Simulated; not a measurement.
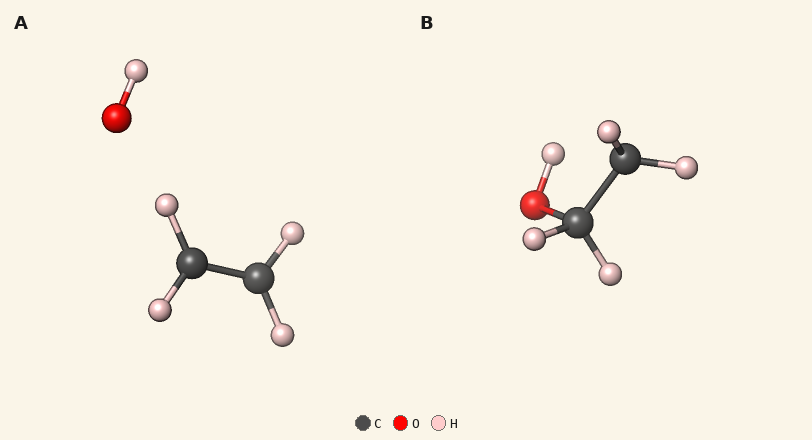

2 stationary structures of one formula. State: charge −1, singlet. Geometries: PBE0-D4/def2-TZVPD. Electronic energies: PBE0-D4/def2-TZVPD, without zero-point energy. No frequency run is at hand to confirm each as a minimum. Each is one conformer, not always the lowest.

### Which structure is the most stable?

A is lowest (Cs); B lies 3.9 kcal/mol above it (Cs).

Cost: of two timed runs behind this (PBE0-D4/def2-TZVPD), the shorter took 19 s of wall time and the longer 25 s, on 2 threads of Arm Neoverse V1. Shared hosts; development build.
